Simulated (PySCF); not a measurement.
**NMR shielding calculation, with input and output: C₁₀H₂F₁₄O₄Zr**

The run: NMR shielding calculation of C₁₀H₂F₁₄O₄Zr (cis-ZrF2(hfac)2). Method and program: PBE/ANO-DK3 (PySCF 2.14.0).

The run did not end well. It belongs to a series of runs on one base structure; here: basis ANO-DK3; solvent methanol; scale 1.02.

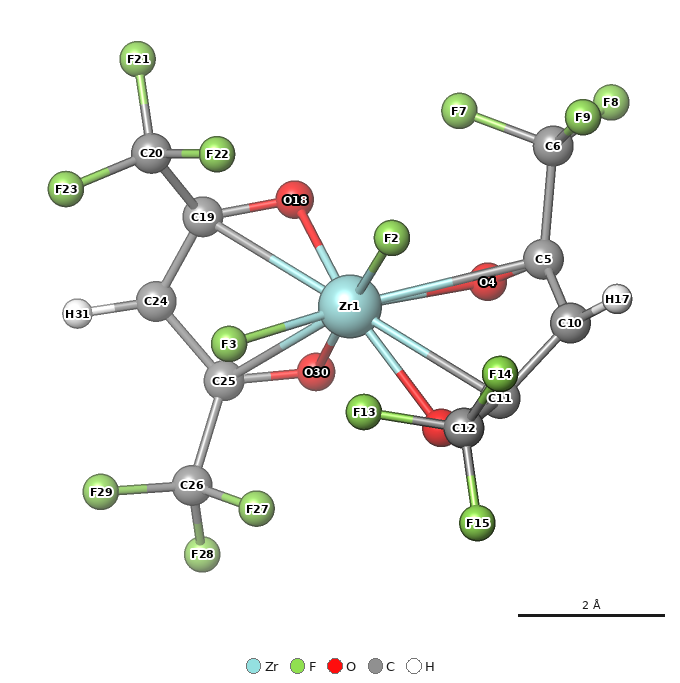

The structure as given in the input (ball-and-stick view, seen at a tilt; atoms are numbered from 1 in the order of the input). Sticks mark near contacts. Bond lengths as drawn: C–C 1.42 to 1.57 Å, C–F 1.35 to 1.39 Å, C–H 1.10 Å, C–O 1.27 to 1.28 Å, C–Zr 2.68 to 2.74 Å, F–Zr 1.89 Å and O–Zr 2.10 to 2.19 Å.

The input
```
{"job": {"kind": "hnmr", "xc": "PBE", "basis": "ANO-DK3", "rel": "so", "solvent": "methanol"}, "charge": 0, "multiplicity": 1}
Zr    -0.091198    -0.000602    -0.071339
F      0.036802     0.411866     1.770955
F      1.726319    -0.497046    -0.245912
O     -2.181229     0.641978    -0.176858
C     -2.274784     1.348868     0.875466
C     -2.864894     0.542293     2.090388
F     -2.253109    -0.701923     2.006330
F     -4.203175     0.338120     2.016744
F     -2.589403     1.058923     3.308849
C     -1.566638     2.574062     1.118124
C     -0.386345     2.632865     0.322065
C      0.964573     3.123617     0.947345
F      1.821740     2.040581     0.767499
F      0.917561     3.396508     2.270183
F      1.520953     4.184907     0.318097
O     -0.190760     1.979983    -0.765214
H     -1.663008     3.128432     2.062205
O     -0.884615    -1.944905    -0.153214
C      0.130427    -2.624827    -0.545812
C      0.935473    -3.207125     0.666835
F      0.362794    -4.282684     1.255844
F      0.924701    -2.171274     1.597351
F      2.225885    -3.510799     0.403135
C      0.734879    -2.534945    -1.832920
C      0.438529    -1.268431    -2.440391
C      1.578277    -0.481868    -3.185593
F      1.674463     0.718600    -2.493553
F      1.285271    -0.179408    -4.473618
F      2.794310    -1.072632    -3.162989
O     -0.551106    -0.525830    -2.147896
H      1.627308    -3.117293    -2.102108
```

The first line tells a small driver script what to run in PySCF; the rest is the geometry in Å.

Run on 1 CPU thread, shared host.

Launched with:
```bash
OMP_NUM_THREADS=1 python <driver script> task.json out
```

Log
```
stopped at the time limit
```

Outcome

| quantity | value |
| --- | --- |
| outcome | stopped at the time limit |
| wall time | 5.3 min |
| peak memory | 1.9 GiB |

Settings chosen away from the usual ones: basis ANO-DK3; solvent methanol; scale 1.02. The run was cut off by its time limit, so the output is incomplete.

Hardware used: one thread of Arm Neoverse V2. The machine was shared with other jobs.
